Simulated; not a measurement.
# What SnGe (model cell, started as rocksalt type) distorts into, part 3 of 3

Wanted: the energy along a soft mode of SnGe (model cell, started as rocksalt type) and the structure at the end.

DFT PBEsol, scalar-relativistic, plane waves, PAW; PAW set soft_1.

So far. Step 5 (Energy along the mode, all amplitudes (two of the runs …): The lowest of the steps tried is at 0.14 Å, 0.187 meV/atom below the parent; the bottom of the well need not coincide with a step. Step 7 (The new phase in its own primitive cell): The largest force component left is 0.23 meV/Å and the pressure is 0.005 GPa, within the tolerances set. The cell now holds 22.99 Å³/atom. The relaxed cell has a, b, c = 4.036, 5.523, 4.125 Å (conventional setting).

The structure was built from a prototype and need not be the compound's stable phase.

## Step 8: Modes of the new phase, k-mesh 10×8×10

A relaxed structure may still be a saddle point, so its zone-centre modes are computed. No field response is asked, since the mesh shows no gap.

Input file input.yaml:

```yaml
crystal:
  lattice:
    - [4.0362382206, 0.0, 0.0]
    - [0.0, 5.5232224276, 0.0]
    - [0.0, 0.0, 4.1248346766]
  atoms:
    - { symbol: Ge, position: [0.5, 0.5, 0.3406806892] }
    - { symbol: Ge, position: [0.0, 0.0, 0.6593193108] }
    - { symbol: Sn, position: [0.5, 0.0, 0.1601585894] }
    - { symbol: Sn, position: [0.0, 0.5, 0.8398414106] }
kpoints:
  mp_grid: { grid: [10, 8, 10] }
hamiltonian:
  xc: pbesol
  pseudopotentials: { kind: paw, paw: { folder: soft_1 }, xc_functional: pbe }
scf:
  occupations: { method: methfessel_paxton, width: 0.2 }
output:
  eigenvalues: true
phonons:
  method: dfpt
```

Run with:

```sh
$ dft run input.yaml --threads 4 --pin off --max-ram 10240MiB --backend cpu --events-out ev --progress --plain --runs-dir out
```

Numbers of over 12 decimals in the logs are rounded to 6 here.

What it wrote:

```text
zone centre: on kpoints.mp_grid the ground state, and the responses unless they are solved on pairs of k-points, stand on 180 of the mesh's 800 k-points, reduced under 4 symmetry operations, with k and −k counted as one. Each operation leaves every solved displacement unchanged or reverses it
[...]
Crystal: 4 atoms, lattice volume = 91.955 Å³
Basis set: ecut = 420 eV, 1819 PW (Γ), exchange–correlation on 60×80×60 points (8 copies of the dense FFT grid, shifted against one another)
Bands: 34, of which v1, the nominal top of the filled ones, is band 28 counted from 1 (27 counted from 0)
Symmetry: 8 space group operations
k-points: 180 of 800 (irreducible under 4 space group operations, time reversal used)
[...]
SCF iter   1: F=—  HF=-20406.265110 eV  |F-HF|=—  |Δ(HF+E_count)|=         —  Δρ=1.66e-2  dr2=2.39e-1  ethr=3.10e-3  ⟨swp⟩=5.9  Hψ=24220  notcnv=0
[...]
SCF iter  11: F=-20406.216590 eV  HF=-20406.216590 eV  |F-HF|=7.28e-12  |Δ(HF+E_count)|=  7.28e-12  S|Δr|=    0.00e0  Δρ=2.53e-8  dr2=7.38e-13  ethr=1.00e-12  ⟨swp⟩=9.5  Hψ=29297  notcnv=0
SCF 1 converged in 11 iterations: F = -20406.216590 eV  dr2 = 7.38e-13
[...]
DFPT response loops at Γ: preconditioner auto → Kerker (q_TF=auto, 2.512 Å⁻¹) (partly filled bands, converged f_vac=0.000); β = 1.00, the filter's whole step (`scf.mixing.beta` (0.50) is not read by the response loops under this deck's `scf.mixing.preconditioner`; to damp them name `kerker` or `kerker_dos`, under which they read `scf.mixing.beta`, and type it under 1.00, their step now; both keys bind the ground state too); Broyden in place of MSR1
SCF converged after 11 iterations
[...]
Free energy (F): -20406.216590 eV
[...]
Internal energy: -20406.214481 eV  (E = F + TS)
E sigma→0 (E₀):  -20406.216063 eV
Entropy (-TS):   -0.002109 eV (-0.527 meV/atom)
Fermi energy:    10.649575 eV
[...]
--- Band table (eV; the first three rows and the last of 180) ---
  k-point 0: bands = [... 24 lower, 7.6522, 8.1225, 10.1357, 10.3632, 11.1243, 11.1502, 14.0436, 15.5064, ... 2 higher]
  k-point 1: bands = [... 24 lower, 7.9707, 8.2279, 9.3815, 10.8636, 11.2372, 11.2548, 14.4270, 15.4033, ... 2 higher]
  k-point 2: bands = [... 24 lower, 7.5427, 8.5420, 9.4325, 10.1835, 11.5596, 12.2902, 14.4110, 14.7862, ... 2 higher]
  k-point 179: bands = [... 24 lower, 6.2524, 6.2524, 6.3198, 6.3198, 13.3879, 13.3879, 13.9626, 13.9626, ... 2 higher]
--- Phonons (Γ-DFPT): 6 representative perturbations + reference, on 180 of 800 k-points (Σ response iterations 18) ---
  k mesh reduced under 4 symmetry operations, with k and −k counted as one. Each operation leaves every solved displacement unchanged or reverses it
  ASR residual: 6.168e-5 → 0.000e0 eV/Å²; symmetrization residual: 1.762e-5 eV/Å²
  ASR residual per site (eV/Å²): 6.17e-5 6.17e-5 5.43e-5 5.43e-5
  Γ frequencies (cm⁻¹): -18.74 0.00 0.00 0.00 40.33 49.25 115.71 133.44 137.73 143.51 149.08 154.05
  non-analytic LO–TO correction: not included (Born effective charges unavailable; polar crystals: no LO–TO splitting at Γ)
```

The job ended after 86 s (4 threads of Arm Neoverse V2, shared host; peak memory 2 GiB; 5.4 min of CPU time).

This step gave:

```yaml
sum_rule_residual_before_enforcement: 6.17e-5 eV/Å²
point_group: mmm
highest_optical_mode_at_the_zone_centre_no_lo_to_term: 154.1 cm⁻¹
lowest_optical_zone_centre_mode: -18.74 cm⁻¹
```

Patterns of degenerate modes are one choice out of their space. Modes at Γ, with each element's share of the kinetic energy (negative means imaginary):

```
mode  frequency (cm⁻¹)  symmetry  Ge %  Sn %
   1             -18.7       B2g    42    58
   2               0.0  acoustic    38    62
   3               0.0  acoustic    38    62
   4               0.0  acoustic    38    62
   5              40.3        Ag    33    67
   6              49.2       B3g    40    60
   7             115.7       B3u    62    38
   8             133.4       B2g    58    42
   9             137.7       B1u    62    38
  10             143.5       B2u    62    38
  11             149.1        Ag    67    33
  12             154.1       B3g    60    40
```

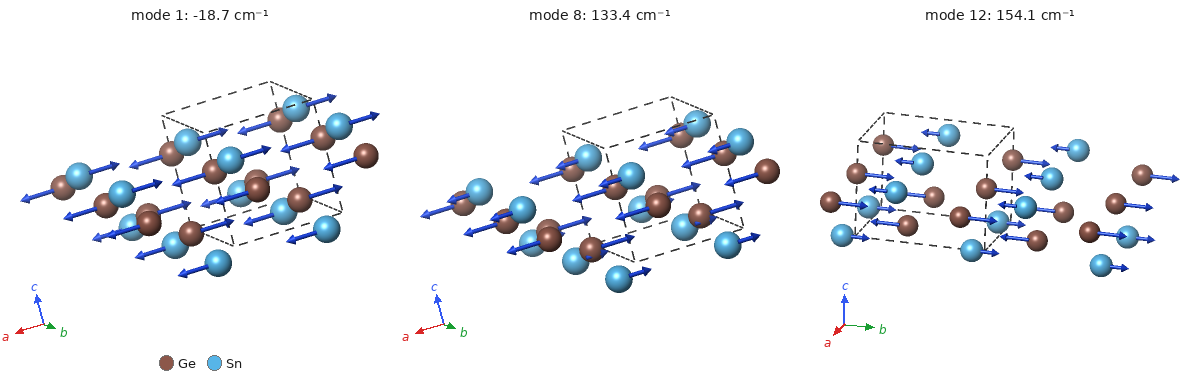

Displacement patterns of modes 1, 8 and 12 at Γ; arrows are exaggerated. 2×2×1 cells are drawn. Some periodic images of atoms are drawn too.

Before it was imposed, the acoustic sum rule was missed by 6.2e-5 eV/Å². Small misses are needed for a sound result but don't prove that mesh and cutoff are converged. The lowest optical mode is imaginary, 18.7i cm⁻¹, so the energy falls along it.

## Step 9: Summary of results

```yaml
unstable_mode_of_the_parent: q = (0, -0.5, -0.5), 12i cm⁻¹
depth_at_the_lowest_point_sampled: 0.187 meV/atom
largest_atomic_shift_at_that_point: 0.14 Å
space_group_reached_within_0p01_a: Pmmn
energy_gained_over_the_parent_first_relaxation_on_the_mesh_of_the_frozen_mode: 2.15 meV/atom
volume_per_atom_phase_reached: 23.0 Å³
lowest_optical_zone_centre_mode_phase_reached: -18.7 cm⁻¹
highest_optical_mode_at_the_zone_centre_no_lo_to_term_phase_reached: 154 cm⁻¹
```

What this shows: Along this mode the structure falls into Pmmn, 2.15 meV/atom below the parent. At the parent's cell the well is 0.187 meV/atom deep on the steps tried, with its lowest point at a shift of 0.14 Å. Relaxing atoms and cell changes the gain by +1.97 meV/atom against the lowest step (energies at zero smearing). Most of the total comes from this relaxation. The new phase still has an imaginary mode at the zone centre of its cell, so it is a saddle point on the way to a lower structure. How so shallow a well moves with the k mesh was not tested. Of the 3 patterns followed to their end from this parent, this one ends 16.2 meV/atom above the lowest, Cmcm. Each path keeps the symmetry of its pattern, so a lower phase may lie along a pattern not tried. With no gap, or one that is small against the smearing, the frequencies hang on the k mesh and the smearing, most of all near Kohn anomalies. Spin-orbit coupling is left out, which can matter for the heavy elements here. The PAW files were made for PBE and serve the other functionals too. The starting cell was built on a prototype and not taken from a measurement, so the phase need not exist.

[Logs are printed without paths, hosts, clocks, repeated set-up lines and the standing remarks that a program may print on its own settings, such as how far it seeks lower states.]

[Hosts, paths, dates, database ids (printed as entryN), source tags and the programs' standing remarks are cut or masked in the printed files.]
